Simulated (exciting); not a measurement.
## Sn L₃-edge absorption of SnSe, all-electron BSE

Aim: the Sn L₃ absorption edge of SnSe with the electron–hole interaction treated explicitly, and what each term of the kernel does.

Method: X-ray absorption, core-level Bethe-Salpeter equation, exchange and statically screened direct term, Tamm-Dancoff, all-electron LAPW+lo LDA, in exciting sodium.

**1. The starting structure**

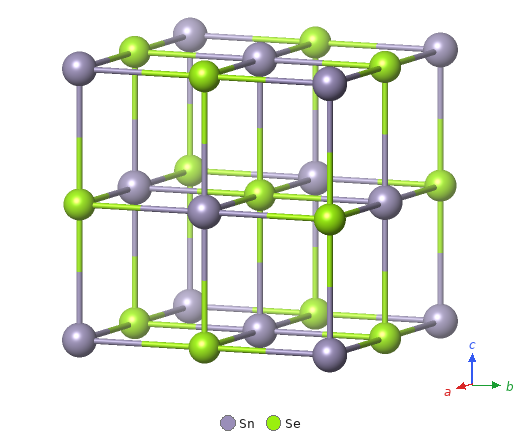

Start, viewed slightly off an axis; tin purple, selenium green. This picture shows the conventional cell, with its axes. Some periodic images of atoms are drawn too.

As a file:

```
Sn Se
1.0
     0.00000    3.01000    3.01000
     3.01000    0.00000    3.01000
     3.01000    3.01000    0.00000
Sn Se
1 1
Direct
  0.00000 0.00000 0.00000
  0.50000 0.50000 0.50000
```

Differences between curves are given as r.m.s. difference over r.m.s. height.

**2. Ground state**

The species files are the program's own, with muffin-tin radii set in the input.

Input file input.xml:

```
<input>
  <title>SnSe</title>
  <structure speciespath="." autormt="false" epslat="1.0e-5">
    <crystal>
      <basevect>0.0000000000 5.6880756341 5.6880756341</basevect>
      <basevect>5.6880756341 0.0000000000 5.6880756341</basevect>
      <basevect>5.6880756341 5.6880756341 0.0000000000</basevect>
    </crystal>
    <species speciesfile="Sn.xml" rmt="2.300">
      <atom coord="0.0000000000 0.0000000000 0.0000000000"/>
    </species>
    <species speciesfile="Se.xml" rmt="2.300">
      <atom coord="0.5000000000 0.5000000000 0.5000000000"/>
    </species>
  </structure>
  <groundstate do="fromscratch" xctype="LDA_PW" ngridk="4 4 4" rgkmax="7" gmaxvr="14" nempty="8" swidth="0.001" maxscl="100" epsengy="1e-5"/>
</input>
```

Launch:

```sh
> OMP_NUM_THREADS=1 mpirun -n 2 exciting
```

Output:

```text
EXCITING SODIUM started
********************************************************************************
* Ground-state run starting from atomic densities                              *
********************************************************************************
+ Starting initialization                                                      +
 Lattice vectors (cartesian) :
      0.0000000000      5.6880756341      5.6880756341
      5.6880756341      0.0000000000      5.6880756341
      5.6880756341      5.6880756341      0.0000000000
 Reciprocal lattice vectors (cartesian) :
     -0.5523120394      0.5523120394      0.5523120394
      0.5523120394     -0.5523120394      0.5523120394
      0.5523120394      0.5523120394     -0.5523120394
 Unit cell volume                           :     368.0663236356
 Brillouin zone volume                      :       0.6739280328
 Species :    1 (Sn)
     parameters loaded from                 :    Sn.xml
     name                                   :    tin
     nuclear charge                         :     -50.00000000
     electronic charge                      :      50.00000000
     atomic mass                            :  216395.09200000
     muffin-tin radius                      :       2.30000000
     # of radial points in muffin-tin       :     400
     atomic positions (lattice) :
       1 :   0.00000000  0.00000000  0.00000000
 Species :    2 (Se)
     parameters loaded from                 :    Se.xml
     name                                   :    selenium
     nuclear charge                         :     -34.00000000
     electronic charge                      :      34.00000000
     atomic mass                            :  143935.27480000
     muffin-tin radius                      :       2.30000000
     # of radial points in muffin-tin       :     350
     atomic positions (lattice) :
       1 :   0.50000000  0.50000000  0.50000000
 Total number of atoms per unit cell        :       2
 Spin treatment                             :    spin-unpolarised
 Number of Bravais lattice symmetries       :      48
 Number of crystal symmetries               :      48
 k-point grid                               :       4    4    4
 Total number of k-points                   :       8
 k-point set is reduced with crystal symmetries
 R^MT_min * |G+k|_max (rgkmax)              :       7.00000000
 Species with R^MT_min                      :       1 (Sn)
 Maximum |G+k| for APW functions            :       3.04347826
 Maximum |G| for potential and density      :      14.00000000
 G-vector grid sizes                        :      36    36    36
 Total number of G-vectors                  :   16889
 Maximum angular momentum used for
     APW functions                          :       8
     computing H and O matrix elements      :       8
     potential and density                  :       8
     inner part of muffin-tin               :       2
 Total nuclear charge                       :     -84.00000000
 Total electronic charge                    :      84.00000000
 Total core charge                          :      48.00000000
 Total valence charge                       :      36.00000000
 Number of empty states                     :       8
 Total number of valence states             :      27
 Maximum Hamiltonian size                   :     221
 Maximum number of plane-waves              :     190
 Total number of local-orbitals             :      31
 Exchange-correlation type                  :       3
     Perdew-Wang, Phys. Rev. B 45, 13244 (1992)
 Smearing scheme                            :    Gaussian
 Smearing width                             :       0.00100000
 Using multisecant Broyden potential mixing
+ Ending initialization                                                        +
********************************************************************************
* Groundstate module started                                                   *
********************************************************************************
 Output level for this task is set to normal
+ Self-consistent loop started                                                 +
 Density and potential initialised from atomic data
+ SCF iteration number :    1                                                  +
 Total energy                               :     -8598.70509921
 _______________________________________________________________
 Fermi energy                               :         0.19897239
 Kinetic energy                             :      8983.36174592
 Coulomb energy                             :    -17337.29222021
 Exchange energy                            :      -236.91113673
 Correlation energy                         :        -7.86348818
 DOS at Fermi energy (states/Ha/cell)       :         0.00000000
 Electron charges :
     core                                   :        48.00000000
     core leakage                           :         0.00052117
     valence                                :        36.00000000
     interstitial                           :         4.48898638
     charge in muffin-tin spheres :
                  atom     1    Sn          :        47.19413632
                  atom     2    Se          :        32.31687731
     total charge in muffin-tins            :        79.51101362
     total charge                           :        84.00000000
 Estimated fundamental gap                  :         0.01574179
        valence-band maximum at    3      0.5000  0.0000  0.0000
     conduction-band minimum at    3      0.5000  0.0000  0.0000
[... further iterations ...]
| Convergence targets achieved. Performing final SCF iteration                 +
 Total energy                               :     -8600.88550840
 _______________________________________________________________
 Fermi energy                               :         0.19133322
 Kinetic energy                             :      8981.81042282
 Coulomb energy                             :    -17337.92120862
 Exchange energy                            :      -236.91230598
 Correlation energy                         :        -7.86241662
 DOS at Fermi energy (states/Ha/cell)       :         0.00000000
 Electron charges :
     core                                   :        48.00000000
     core leakage                           :         0.00051662
     valence                                :        36.00000000
     interstitial                           :         4.57800315
     charge in muffin-tin spheres :
                  atom     1    Sn          :        47.28744154
                  atom     2    Se          :        32.13455530
     total charge in muffin-tins            :        79.42199685
     total charge                           :        84.00000000
 Estimated fundamental gap                  :         0.02146695
        valence-band maximum at    3      0.5000  0.0000  0.0000
     conduction-band minimum at    3      0.5000  0.0000  0.0000
+ Self-consistent loop stopped                                                 +
 STATE.OUT is written
********************************************************************************
* Groundstate module stopped                                                   *
********************************************************************************
 Total time spent (seconds)                 :        32.33
- CAUTION! Warnings have been written in file WARNING.OUT !                    -
| EXCITING SODIUM stopped                                                      =
```

Wall time 34 s (2 MPI ranks of Intel Xeon at 2.50GHz (Skylake/Cascade Lake), shared host).

The warnings file holds hints only, no warning.

The mesh shows a gap of 0.58 eV. Core levels (Dirac, from the valence top):

| atom | level | energy (eV) |
| --- | --- | --- |
| Sn | 2s1/2 | -4367.5 |
| Sn | 2p1/2 | -4081.7 |
| Sn | 2p3/2 | -3851.3 |
| Sn | 3s1/2 | -838.7 |
| Sn | 3p1/2 | -722.4 |
| Sn | 3p3/2 | -680.4 |
| Sn | 3d3/2 | -474.0 |
| Sn | 3d5/2 | -465.3 |
| Sn | 4s1/2 | -129.0 |

**3. A richer basis for the empty states**

Each species file gets more local orbitals, built from u and its energy derivative at 0.15 Ha and u at 0.9 Ha.

input.xml is that of step 2.

Input file SPECIES.xml, added lines:

```
<lo l="L">  <!-- L = 0, 1, 2 -->
  <wf matchingOrder="0" trialEnergy="0.1500" searchE="false"/>
  <wf matchingOrder="1" trialEnergy="0.1500" searchE="false"/>
  <wf matchingOrder="0" trialEnergy="0.9000" searchE="false"/>
</lo>
```

Launch:

```sh
> OMP_NUM_THREADS=1 mpirun -n 2 exciting
```

Output:

```text
EXCITING SODIUM started
********************************************************************************
* Ground-state run starting from atomic densities                              *
********************************************************************************
+ Starting initialization                                                      +
[... lattice and species ...]
 Spin treatment                             :    spin-unpolarised
 Number of Bravais lattice symmetries       :      48
[...]
+ Self-consistent loop stopped                                                 +
 STATE.OUT is written
********************************************************************************
* Groundstate module stopped                                                   *
********************************************************************************
 Total time spent (seconds)                 :        32.58
- CAUTION! Warnings have been written in file WARNING.OUT !                    -
| EXCITING SODIUM stopped                                                      =
[key lines of the parts left out:]
Total energy                               :     -8600.88577743
Fermi energy                               :         0.19149395
```

Run time: 34 s. Hardware: 2 MPI ranks.

Against the first ground state the total energy moves by -4 meV an atom and the gap by 0.00 eV.

(Part 1 of 3 ends here.)

[Banner, clock and machine lines of the logs are left out without a mark of their own.]

[Logs are printed without paths, hosts, clocks, repeated set-up lines and the standing remarks that a program may print on its own settings, such as how far it seeks lower states.]

[Hosts, paths, dates, database ids (printed as entryN), source tags and the programs' standing remarks are cut or masked in the printed files.]
